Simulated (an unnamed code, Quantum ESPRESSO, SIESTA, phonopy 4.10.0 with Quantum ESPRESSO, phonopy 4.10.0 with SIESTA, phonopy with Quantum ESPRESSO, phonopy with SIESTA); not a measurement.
**InH3 (Pm-3m): converging finite-displacement phonons**

Aim: how the phonons of InH3 (Pm-3m) from displaced cells move with one setting.

Method: DFT LDA, plane waves, GBRV ultrasoft pseudopotentials (first level), in Quantum ESPRESSO 7.5.

The structure was built from a prototype and need not be the compound's stable phase.

### Step 1. Starting point

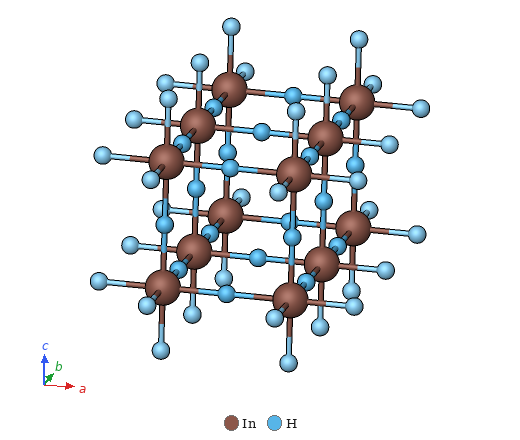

The starting structure, seen slightly off an axis (indium brown, hydrogen blue). 1×2×1 cells are drawn. Some periodic images of atoms are drawn too.

### Step 2. A first look

A cheap run with smearing and empty bands tells whether the crystal has a gap, which sets the smearing width and the k meshes later on.

This step: DFT LDA, scalar-relativistic, plane waves, PAW; PAW set soft_1 (unnamed code).

File input.yaml:

```yaml
crystal:
  lattice:
    - [4.268, 0.0, 0.0]
    - [0.0, 4.268, 0.0]
    - [0.0, 0.0, 4.268]
  atoms:
    - { symbol: In, position: [0.0, 0.0, 0.0] }
    - { symbol: H, position: [0.5, 0.0, 0.0] }
    - { symbol: H, position: [0.0, 0.5, 0.0] }
    - { symbol: H, position: [0.0, 0.0, 0.5] }
kpoints:
  mp_grid: { grid: [4, 4, 4] }
hamiltonian:
  xc: lda
  pseudopotentials: { kind: paw, paw: { folder: soft_1 }, xc_functional: pbe }
scf:
  occupations: { method: gaussian, width: 0.1 }
output:
  forces: true
  stress: true
  eigenvalues: true
```

Run with:

```
> dft run input.yaml --threads 4 --pin off --max-ram 9216MiB --backend cpu --events-out ev --progress --plain --runs-dir out
```

Numbers of over 12 decimals in the logs are rounded to 6 here.

Output:

```text
Engine: dft, aarch64-unknown-linux-gnu
Pseudopotentials: kind: paw
Pseudopotential: In, paw, valence charge 13, recommended cutoff 420 eV (normal), soft_1/In.paw
Pseudopotential: H, paw, valence charge 1, recommended cutoff 420 eV (normal), soft_1/H.paw
Functional definition: SPW92
  exchange = slater_x
  correlation = pw_c
Crystal: 4 atoms, lattice volume = 77.745 Å³
Basis set: ecut = 420 eV, 1503 PW (Γ)
Bands: 12, of which v1, the nominal top of the filled ones, is band 8 counted from 1 (7 counted from 0)
Symmetry: 48 space group operations
Space group: Pm-3m (ITA 221), of the structure as read, at distance tolerance 4.3e-5 Å
k-points: 10 of 64
Non-local potential: In, projectors of the file, l = 0: 2, l = 1: 2, l = 2: 2, l = 3: 1
Non-local potential: H, projectors of the file, l = 0: 2, l = 1: 1
PAW form: soft (Blöchl's): semilocal exchange-correlation on the pseudo side does not see the compensation charge
[...]
E_smearing   = -0.008023  (= −TS)
  E_closure    = 0.000000  (closes the sum)
  Σ components = -5501.899602   (vs F -5501.899602, Δ=0.00e0)
--- Forces (eV/Å), atoms counted from 1 ---
  atom   1  In    -0.00000000    -0.00000000    -0.00000000
  atom   2  H      0.00000000    -0.00000000    -0.00000000
  atom   3  H      0.00000000    -0.00000000     0.00000000
  atom   4  H      0.00000000    -0.00000000    -0.00000000
  max |Σ_I F_I| component: 5.31e-31 eV/Å
--- Stress (GPa, compression-positive) ---
       -8.616877       0.000000       0.000000
        0.000000      -8.616877       0.000000
        0.000000       0.000000      -8.616877
  P = ⅓ Tr σ = -8.6169 GPa (-86.169 kbar)
--- Band table (eV; the first three rows and the last of 10) ---
  k-point 0: bands = [... 4 lower, -13.5855, -6.8001, 0.1905, 0.1905, 3.5935, 3.5935, 3.5935, 5.9731]
  k-point 1: bands = [... 4 lower, -13.5852, -6.4233, -1.5983, 0.2628, 3.8957, 3.8957, 4.1597, 7.6781]
  k-point 2: bands = [... 4 lower, -13.5848, -5.8197, -3.1074, 0.3385, 4.2712, 4.2712, 5.0269, 6.0789]
  k-point 9: bands = [... 4 lower, -13.6074, -2.6413, -2.5571, -2.5571, -2.5571, 5.6965, 5.6965, 5.6965]
[key lines of the parts left out:]
SCF converged after 7 iterations
Free energy (F): -5501.899602 eV
Fermi energy:    0.242078 eV
```

Elapsed: 0.39 s, on 4 threads of Arm Neoverse V1, shared host; peak memory 0.28 GiB.

Worked out from the results:

| Item | Value |
| --- | --- |
| pressure | -8.617 GPa |
| volume per atom | 19.44 Å³ |
| gap on the k-mesh | 0 eV |

No gap opens on this mesh, so smearing is kept; the start stands at -8.6 GPa.

### Step 3. The level's own cell, Quantum ESPRESSO LDA

A level has its own equilibrium cell, which is sought here; levels that aren't relaxed below take the first one's cell. Plane waves with GBRV ultrasoft potentials: the basis doesn't move with the atoms and converges with the cutoff.

This step: DFT LDA, plane waves, GBRV ultrasoft pseudopotentials (Quantum ESPRESSO 7.5).

File relax.py:

```python
import os
import numpy as np
from ase.io import read, write
from ase.calculators.espresso import Espresso, EspressoProfile
from ase.constraints import FixSymmetry
from ase.optimize import BFGS
from ase.filters import FrechetCellFilter

def calculator(label):
    return Espresso(profile=EspressoProfile(command='mpirun -n 4 pw.x -nk 4', pseudo_dir=os.path.abspath('pseudo')), directory=label,
                    pseudopotentials={'In': 'In.upf', 'H': 'H.upf'}, kpts=(10, 10, 10),
                    input_data=dict(ecutwfc=54.0, ecutrho=324.0, occupations='smearing', smearing='fd', degauss=0.00735, conv_thr=1e-10,
                                    mixing_beta=0.7, electron_maxstep=200, tprnfor=True, tstress=True, disk_io='none'))

atoms = read('POSCAR')
atoms.set_constraint(FixSymmetry(atoms, symprec=1e-3))
atoms.calc = calculator('relax')
opt = BFGS(FrechetCellFilter(atoms), trajectory='relax.traj')
if not opt.run(fmax=0.002, steps=80):
    raise RuntimeError('relaxation not converged')
print('cell', atoms.cell.cellpar().round(4), 'volume per atom', round(atoms.get_volume() / len(atoms), 4))
```

File POSCAR:

```
In H 
 1.0000000000000000
     4.2679999999999998    0.0000000000000000    0.0000000000000000
     0.0000000000000000    4.2679999999999998    0.0000000000000000
     0.0000000000000000    0.0000000000000000    4.2679999999999998
 In  H  
   1   3
Direct
  0.0000000000000000  0.0000000000000000  0.0000000000000000
  0.5000000000000000  0.0000000000000000  0.0000000000000000
  0.0000000000000000  0.5000000000000000  0.0000000000000000
  0.0000000000000000  0.0000000000000000  0.5000000000000000
```

Run with:

```
> python relax.py
```

Output:

```text
[clock times left out]
Step          Energy          fmax
BFGS:    0    -1855.860671        1.052621
BFGS:    1    -1855.907535        1.031041
BFGS:    2    -1856.425188        0.677867
BFGS:    3    -1856.689765        0.182355
BFGS:    4    -1856.705142        0.041699
BFGS:    5    -1856.706103        0.001762
cell [ 3.7902  3.7902  3.7902 90.     90.     90.    ] volume per atom 13.6118
```

The steps of the relaxation:

```csv
step,energy less that of the first step (eV),volume (Å³)
1,0.0000,77.75
2,-0.0469,76.87
3,-0.5645,66.17
4,-0.8291,56.95
5,-0.8445,53.89
6,-0.8454,54.45
```

```csv
"conventional cell, symmetrised",before,after,change
a (Å),4.268,3.790,-11.2 %
b (Å),4.268,3.790,-11.2 %
c (Å),4.268,3.790,-11.2 %
volume (Å³/atom),19.44,13.61,-30.0 %
```

The relaxed structure:

```xyz
4
Lattice="3.7902 0.0000 0.0000 0.0000 3.7902 0.0000 0.0000 0.0000 3.7902" Properties=species:S:1:pos:R:3 pbc="T T T"
In    0.0000    0.0000    0.0000
H     1.8951    0.0000    0.0000
H     0.0000    1.8951    0.0000
H     0.0000    0.0000    1.8951
```

Worked out from the results:

* volume per atom: 13.61 Å³

The cutoff is raised for this step, since the stress converges more slowly than the forces and a low one would shrink the cell.

### Step 4. Displaced cells, Quantum ESPRESSO LDA (own cell)

At the zone centre all cells move alike, so single atoms of the unit cell are moved, by 0.02 Å along the few directions that symmetry leaves unlike. A plane-wave run of another program serves as the yardstick of the series.

File forces.py:

```python
import os
import numpy as np
from ase.io import read, write
from ase.calculators.espresso import Espresso, EspressoProfile
from glob import glob

def calculator(label):
    return Espresso(profile=EspressoProfile(command='mpirun -n 4 pw.x -nk 4', pseudo_dir=os.path.abspath('pseudo')), directory=label,
                    pseudopotentials={'In': 'In.upf', 'H': 'H.upf'}, kpts=(10, 10, 10),
                    input_data=dict(ecutwfc=40.0, ecutrho=240.0, occupations='smearing', smearing='fd', degauss=0.00735, conv_thr=1e-10,
                                    mixing_beta=0.7, electron_maxstep=200, tprnfor=True, tstress=False, disk_io='none'))

forces = []
for name in sorted(glob('POSCAR-*')):
    atoms = read(name, format='vasp')
    atoms.calc = calculator(name.replace('POSCAR', 'disp'))
    forces.append(atoms.get_forces())
    print(name, 'energy', round(atoms.get_potential_energy(), 6), 'eV  largest force', round(float(abs(forces[-1]).max()), 5), 'eV/A', flush=True)
np.save('forces.npy', np.array(forces))
```

File POSCAR:

```
In H 
 1.0000000000000000
     3.7901661999999980    0.0000000000000000    0.0000000000000000
     0.0000000000000000    3.7901661999999980    0.0000000000000000
     0.0000000000000000    0.0000000000000000    3.7901661999999980
 In  H  
   1   3
Direct
  0.0000000000000000  0.0000000000000000  0.0000000000000000
  0.5000000000000000  0.0000000000000000  0.0000000000000000
  0.0000000000000000  0.5000000000000000  0.0000000000000000
  0.0000000000000000  0.0000000000000000  0.5000000000000000
```

File displace.py:

```python
import phonopy
from phonopy.interface.calculator import read_crystal_structure, write_supercells_with_displacements

cell, info = read_crystal_structure('POSCAR', interface_mode='vasp')
ph = phonopy.Phonopy(cell, supercell_matrix=[1, 1, 1], primitive_matrix='P')
ph.generate_displacements(distance=0.02)
write_supercells_with_displacements('vasp', ph.supercell, ph.supercells_with_displacements)
ph.save('phonopy_disp.yaml')
print(len(ph.supercells_with_displacements), 'displaced supercells of', len(ph.supercell), 'atoms')
```

Run with:

```
> python displace.py
> python forces.py
```

Output:

```text
POSCAR-001 energy -1856.65328 eV  largest force 0.11801 eV/A
POSCAR-002 energy -1856.653322 eV  largest force 0.12093 eV/A
```

The largest force component is 0.12 eV/Å. The forces are taken at 40 Ry, well under the cutoff of the relaxation, so they carry a larger basis error.

### Step 5. From forces to phonons, Quantum ESPRESSO LDA (own cell)

Forces over shifts give the constants, symmetry fills in the rest, and the drift of the forces is removed so that the acoustic modes vanish at Γ.

File phonons.py:

```python
import numpy as np
import phonopy

ph = phonopy.load('phonopy_disp.yaml', produce_fc=False, is_nac=False)
f = np.load('forces.npy')
ph.forces = f - f.mean(axis=1, keepdims=True)
ph.produce_force_constants()
ph.symmetrize_force_constants()
ph.run_qpoints([[0, 0, 0]])
print('THz', np.round(ph.qpoints.frequencies[0], 3))
ph.set_irreps([0, 0, 0], degeneracy_tolerance=0.05)
ph.show_irreps()
```

Run with:

```
> python phonons.py
```

Output:

```text
THz [-0.    -0.    -0.    10.482 10.482 10.482 12.701 12.701 12.701 46.773
 46.773 46.773]

-------------------------------
  Irreducible representations
-------------------------------
q-point: [0. 0. 0.]
Point group: m-3m
Point group at q-point: m-3m

Original rotation matrices:

     1         2         3         4         5         6
 --------  --------  --------  --------  --------  --------
  1  0  0  -1  0  0   0 -1  0   0  1  0  -1  0  0   1  0  0
  0  1  0   0 -1  0   1  0  0  -1  0  0   0 -1  0   0  1  0
  0  0  1   0  0 -1   0  0  1   0  0 -1   0  0  1   0  0 -1

     7         8         9        10        11        12
 --------  --------  --------  --------  --------  --------
  0  1  0   0 -1  0   1  0  0  -1  0  0   0 -1  0   0  1  0
 -1  0  0   1  0  0   0 -1  0   0  1  0  -1  0  0   1  0  0
  0  0  1   0  0 -1   0  0 -1   0  0  1   0  0 -1   0  0  1

    13        14        15        16        17        18
 --------  --------  --------  --------  --------  --------
 -1  0  0   1  0  0   0  1  0   0 -1  0   0  0  1   0  0 -1
  0  1  0   0 -1  0   1  0  0  -1  0  0   1  0  0  -1  0  0
  0  0 -1   0  0  1   0  0 -1   0  0  1   0  1  0   0 -1  0

    19        20        21        22        23        24
 --------  --------  --------  --------  --------  --------
  0  0  1   0  0 -1   0  0  1   0  0 -1   0  0  1   0  0 -1
  0 -1  0   0  1  0  -1  0  0   1  0  0   0  1  0   0 -1  0
  1  0  0  -1  0  0   0 -1  0   0  1  0  -1  0  0   1  0  0

    25        26        27        28        29        30
 --------  --------  --------  --------  --------  --------
  0  0 -1   0  0  1   0  0 -1   0  0  1   0  0 -1   0  0  1
  1  0  0  -1  0  0   0 -1  0   0  1  0  -1  0  0   1  0  0
  0 -1  0   0  1  0  -1  0  0   1  0  0   0  1  0   0 -1  0

    31        32        33        34        35        36
 --------  --------  --------  --------  --------  --------
  0  0 -1   0  0  1   0  1  0   0 -1  0   1  0  0  -1  0  0
[...]
37        38        39        40        41        42
 --------  --------  --------  --------  --------  --------
[...]
43        44        45        46        47        48
 --------  --------  --------  --------  --------  --------
[...]
Transformation matrix:

 1.000  0.000  0.000
 0.000  1.000  0.000
 0.000  0.000  1.000

Rotation matrices after transformation matrix:

     E         i        C4        S4       C4^2       sgh
 --------  --------  --------  --------  --------  --------
[...]
C4        S4       C4^2       sgh       C2        sgd
 --------  --------  --------  --------  --------  --------
[...]
C4^2       sgh       C2        sgd       C3        S6
 --------  --------  --------  --------  --------  --------
[...]
C2        sgd       C3        S6        C4        S4
 --------  --------  --------  --------  --------  --------
[...]
C3        S6        C2        sgd       C3        S6
 --------  --------  --------  --------  --------  --------
[...]
C4        S4        C3        S6        C4        S4
 --------  --------  --------  --------  --------  --------
[...]
0  1  0   0 -1  0   0  0  1   0  0 -1   0  0  1   0  0 -1
  1  0  0  -1  0  0   1  0  0  -1  0  0   0 -1  0   0  1  0

    C3        S6        C2        sgd       C3        S6
 --------  --------  --------  --------  --------  --------
  0 -1  0   0  1  0  -1  0  0   1  0  0   0 -1  0   0  1  0
  0  0  1   0  0 -1   0  0  1   0  0 -1   0  0 -1   0  0  1
 -1  0  0   1  0  0   0  1  0   0 -1  0   1  0  0  -1  0  0

    C2        sgd       C3        S6        C4        S4
 --------  --------  --------  --------  --------  --------
 -1  0  0   1  0  0   0  1  0   0 -1  0   1  0  0  -1  0  0
  0  0 -1   0  0  1   0  0 -1   0  0  1   0  0 -1   0  0  1
  0 -1  0   0  1  0  -1  0  0   1  0  0   0  1  0   0 -1  0

Character table:

  1 (  -0.000): T1u
    ( 3,   0.0) ( 3, 180.0) ( 1,   0.0) ( 1, 180.0) ( 1, 180.0) ( 1,   0.0)
    ( 1,   0.0) ( 1, 180.0) ( 1, 180.0) ( 1,   0.0) ( 1, 180.0) ( 1,   0.0)
    ( 1, 180.0) ( 1,   0.0) ( 1, 180.0) ( 1,   0.0) ( 0,   0.0) ( 0,   0.0)
    ( 1, 180.0) ( 1,   0.0) ( 0,   0.0) ( 0,   0.0) ( 1,   0.0) ( 1, 180.0)
    ( 0,   0.0) ( 0,   0.0) ( 1, 180.0) ( 1,   0.0) ( 0,   0.0) ( 0,   0.0)
    ( 1,   0.0) ( 1, 180.0) ( 0,   0.0) ( 0,   0.0) ( 1,   0.0) ( 1, 180.0)
    ( 0,   0.0) ( 0,   0.0) ( 1, 180.0) ( 1,   0.0) ( 0,   0.0) ( 0,   0.0)
    ( 1, 180.0) ( 1,   0.0) ( 0,   0.0) ( 0,   0.0) ( 1,   0.0) ( 1, 180.0)

  4 (  10.482): T1u
    ( 3,   0.0) ( 3, 180.0) ( 1,   0.0) ( 1, 180.0) ( 1, 180.0) ( 1,   0.0)
    ( 1,   0.0) ( 1, 180.0) ( 1, 180.0) ( 1,   0.0) ( 1, 180.0) ( 1,   0.0)
    ( 1, 180.0) ( 1,   0.0) ( 1, 180.0) ( 1,   0.0) ( 0,   0.0) ( 0,   0.0)
    ( 1, 180.0) ( 1,   0.0) ( 0,   0.0) ( 0,   0.0) ( 1,   0.0) ( 1, 180.0)
    ( 0,   0.0) ( 0,   0.0) ( 1, 180.0) ( 1,   0.0) ( 0,   0.0) ( 0,   0.0)
    ( 1,   0.0) ( 1, 180.0) ( 0,   0.0) ( 0,   0.0) ( 1,   0.0) ( 1, 180.0)
    ( 0,   0.0) ( 0,   0.0) ( 1, 180.0) ( 1,   0.0) ( 0,   0.0) ( 0,   0.0)
    ( 1, 180.0) ( 1,   0.0) ( 0,   0.0) ( 0,   0.0) ( 1,   0.0) ( 1, 180.0)

  7 (  12.701): T2u
[...]
10 (  46.773): T1u
    ( 3,   0.0) ( 3, 180.0) ( 1,   0.0) ( 1, 180.0) ( 1, 180.0) ( 1,   0.0)
    ( 1,   0.0) ( 1, 180.0) ( 1, 180.0) ( 1,   0.0) ( 1, 180.0) ( 1,   0.0)
    ( 1, 180.0) ( 1,   0.0) ( 1, 180.0) ( 1,   0.0) ( 0,   0.0) ( 0,   0.0)
    ( 1, 180.0) ( 1,   0.0) ( 0,   0.0) ( 0,   0.0) ( 1,   0.0) ( 1, 180.0)
    ( 0,   0.0) ( 0,   0.0) ( 1, 180.0) ( 1,   0.0) ( 0,   0.0) ( 0,   0.0)
    ( 1,   0.0) ( 1, 180.0) ( 0,   0.0) ( 0,   0.0) ( 1,   0.0) ( 1, 180.0)
    ( 0,   0.0) ( 0,   0.0) ( 1, 180.0) ( 1,   0.0) ( 0,   0.0) ( 0,   0.0)
    ( 1, 180.0) ( 1,   0.0) ( 0,   0.0) ( 0,   0.0) ( 1,   0.0) ( 1, 180.0)
```

Worked out from the results:

| Item | Value |
| --- | --- |
| highest optical zone-centre mode (no LO-TO term) | 1560 cm⁻¹ |
| lowest optical zone-centre mode | 349.6 cm⁻¹ |

No LO-TO term; unit eigenvectors of the mass-weighted matrix. The modes at Γ (shares of kinetic energy by element, %):

```csv
mode,frequency (cm⁻¹),symmetry,In %,H %
1,0.0,T1u,97,3
2,0.0,T1u,97,3
3,0.0,T1u,97,3
4,349.6,T1u,2,98
5,349.6,T1u,2,98
6,349.6,T1u,2,98
7,423.7,T2u,0,100
8,423.7,T2u,0,100
9,423.7,T2u,0,100
10,1560.2,T1u,0,100
11,1560.2,T1u,0,100
12,1560.2,T1u,0,100
```

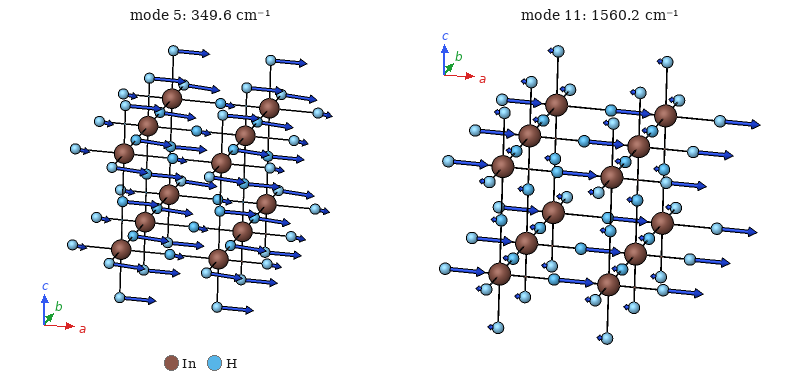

Displacement patterns of modes 5 and 11 at Γ; arrows are exaggerated. 1×2×1 cells are drawn. Some periodic images of atoms are drawn too.

The lowest optical mode at Γ lies at 350 cm⁻¹.

### Step 6. Displaced cells, cutoff 600 Ry

The cutoff sets the plane-wave basis or, with atomic orbitals, the real-space grid on which the energy ripples as atoms move; second derivatives magnify both errors, so it is scanned. Strictly confined atomic orbitals (DZP) keep the basis small; forces then carry an error of the basis and a ripple from the real-space grid.

This step: DFT LDA, numerical atomic orbitals (DZP), PseudoDojo norm-conserving pseudopotentials converted to PSML (SIESTA 5.4.2).

File forces.py:

```python
import os
import numpy as np
from ase.io import read, write
from ase.units import Rydberg
from ase.calculators.siesta import Siesta
from ase.calculators.siesta.parameters import Species
from glob import glob

def calculator(label):
    return Siesta(label='siesta', directory=label, command='mpirun -n 4 siesta < PREFIX.fdf > PREFIX.out', xc='PW92', basis_set='DZP',
                  energy_shift=0.005 * Rydberg, mesh_cutoff=600 * Rydberg, spin='non-polarized', pseudo_path=os.path.abspath('pseudo'), symlink_pseudos=True,
                  species=[Species(symbol=e, basis_set='DZP', pseudopotential=e + '.psml') for e in ['In', 'H']],
                  fdf_arguments={'kgrid.MonkhorstPack': ['12 0 0 0.0', '0 12 0 0.0', '0 0 12 0.0'], 'SCF.DM.Tolerance': 1e-6, 'MaxSCFIterations': 200, 'SCF.MustConverge': True,
                                 'ElectronicTemperature': '0.1 eV', 'SCF.Mixer.Weight': 0.2, 'SCF.Mixer.History': 8, 'Diag.ParallelOverK': True})

forces = []
for name in sorted(glob('POSCAR-*')):
    atoms = read(name, format='vasp')
    atoms.calc = calculator(name.replace('POSCAR', 'disp'))
    forces.append(atoms.get_forces())
    print(name, 'energy', round(atoms.get_potential_energy(), 6), 'eV  largest force', round(float(abs(forces[-1]).max()), 5), 'eV/A', flush=True)
np.save('forces.npy', np.array(forces))
```

POSCAR is that of step 4.

displace.py is that of step 4.

Run with:

```
> python displace.py
> python forces.py
```

Output:

```text
POSCAR-001 energy -1847.732538 eV  largest force 0.11445 eV/A
POSCAR-002 energy -1847.732553 eV  largest force 0.12022 eV/A
```

The largest force components lie between 0.11 and 0.12 eV/Å.

### Step 7. Force constants by phonopy, cutoff 600 Ry

phonons.py is that of step 5.

Run with:

```
> python phonons.py
```

Output:

```text
THz [-0.     0.     0.     9.935  9.935  9.935 12.516 12.516 12.516 46.791
 46.791 46.791]

-------------------------------
  Irreducible representations
-------------------------------
q-point: [0. 0. 0.]
Point group: m-3m
Point group at q-point: m-3m

Original rotation matrices:

     1         2         3         4         5         6
 --------  --------  --------  --------  --------  --------
  1  0  0  -1  0  0   0 -1  0   0  1  0  -1  0  0   1  0  0
  0  1  0   0 -1  0   1  0  0  -1  0  0   0 -1  0   0  1  0
  0  0  1   0  0 -1   0  0  1   0  0 -1   0  0  1   0  0 -1

     7         8         9        10        11        12
 --------  --------  --------  --------  --------  --------
[...]
13        14        15        16        17        18
 --------  --------  --------  --------  --------  --------
[...]
37        38        39        40        41        42
[...]
43        44        45        46        47        48
[...]
Transformation matrix:

 1.000  0.000  0.000
 0.000  1.000  0.000
 0.000  0.000  1.000
[...]
C4^2       sgh       C2        sgd       C3        S6
[...]
C2        sgd       C3        S6        C4        S4
[...]
C3        S6        C2        sgd       C3        S6
[...]
C4        S4        C3        S6        C4        S4
[...]
C3        S6        C2        sgd       C3        S6
 --------  --------  --------  --------  --------  --------
[...]
C2        sgd       C3        S6        C4        S4
 --------  --------  --------  --------  --------  --------
[...]
0  0 -1   0  0  1   0  0 -1   0  0  1   0  0 -1   0  0  1
  0 -1  0   0  1  0  -1  0  0   1  0  0   0  1  0   0 -1  0

Character table:

  1 (  -0.000): T1u
    ( 3,   0.0) ( 3, 180.0) ( 1,   0.0) ( 1, 180.0) ( 1, 180.0) ( 1,   0.0)
    ( 1,   0.0) ( 1, 180.0) ( 1, 180.0) ( 1,   0.0) ( 1, 180.0) ( 1,   0.0)
    ( 1, 180.0) ( 1,   0.0) ( 1, 180.0) ( 1,   0.0) ( 0,   0.0) ( 0,   0.0)
[...]
4 (   9.935): T1u
[...]
7 (  12.516): T2u
[...]
10 (  46.791): T1u
[...]
( 0,   0.0) ( 0,   0.0) ( 1, 180.0) ( 1,   0.0) ( 0,   0.0) ( 0,   0.0)
    ( 1, 180.0) ( 1,   0.0) ( 0,   0.0) ( 0,   0.0) ( 1,   0.0) ( 1, 180.0)
```

The highest optical mode goes from 1560.2 cm⁻¹ in the first run to 1560.8 cm⁻¹ in the same cell.

(Part 1 of 2 ends here.)

[Host names and launcher messages were left out of these logs when they were recorded.]

[Logs are printed without paths, hosts, clocks, repeated set-up lines and the standing remarks that a program may print on its own settings, such as how far it seeks lower states.]

[Hosts, paths, dates, database ids (printed as entryN), source tags and the programs' standing remarks are cut or masked in the printed files.]
